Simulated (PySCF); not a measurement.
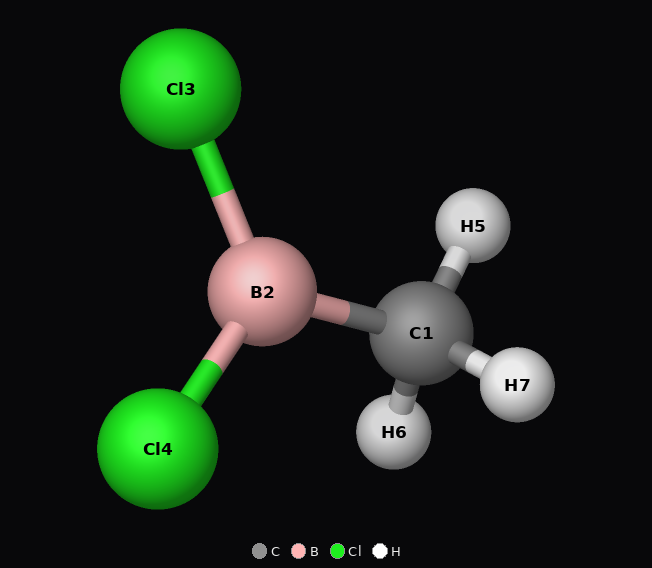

The computed structure is the end point of a PBE0-D3(BJ)/def2-TZVP optimisation. No frequency run is at hand to confirm it as a minimum. Method: GIAO ωB97X-D/pcSseg-2 NMR shielding, non-relativistic, gas phase (PySCF 2.14.0), and the same with a continuum solvent (IEF-PCM, Bondi radii x 1.2, gas-phase geometry).

How do dipole (D), HOMO–LUMO gap (eV), σ(Cl3) (ppm), σ(Cl4) (ppm), σ(H7) (ppm) change in chloroform (ε = 4.7)?

```
    medium  dipole (D)  HOMO–LUMO gap (eV)  σ(Cl3) (ppm)  σ(Cl4) (ppm)  σ(H7) (ppm)
 gas phase        1.55               11.48         666.4         683.8        30.45
chloroform        1.86               11.60         676.7         693.6        30.30
```

Of two timed runs behind this (wB97X-D/pcSseg-2 NMR shielding; inputs of 7 atoms), the shorter needed 27 s of wall time and the longer 28 s, on one thread of Arm Neoverse N1. The hosts were shared with other jobs.
